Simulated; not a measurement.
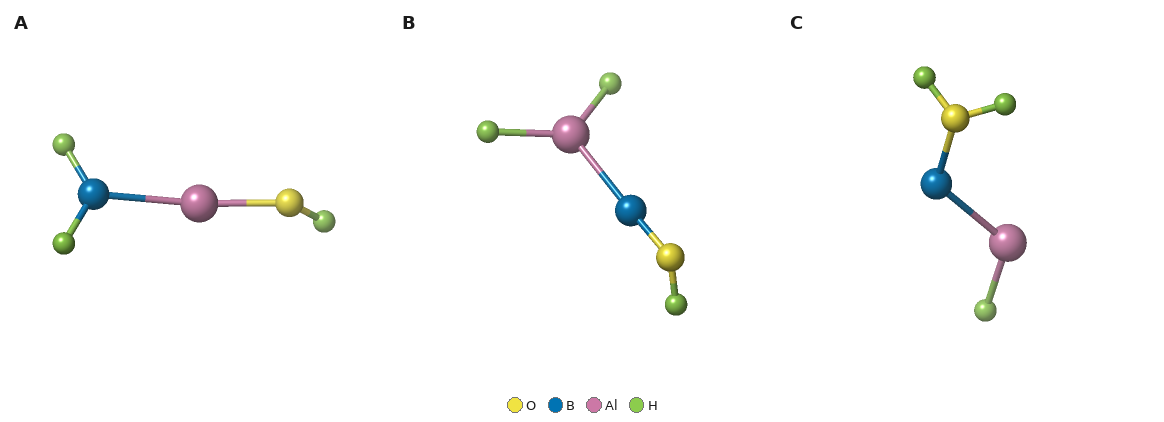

3 stationary structures of one formula. State: neutral, doublet. Geometries: PBE0-D4/def2-TZVP. Electronic energies: B3LYP-D4/def2-TZVPP, without zero-point energy. No frequency run is at hand to confirm each as a minimum.

> Rank them by energy, lowest first.

A is lowest; B lies 43.0 kJ/mol above it (Cs), C lies 404.6 kJ/mol above it (C1).

The determinant isn't a pure spin state (⟨S²⟩ up to 1.06).

Timing: 3 timed runs behind this (B3LYP-D4/def2-TZVPP; inputs of 6 atoms) took 2.7 to 8.5 s of wall time each, on 2 threads of Arm Neoverse V2. The hosts were shared, so the times are rough. The program was a development build.
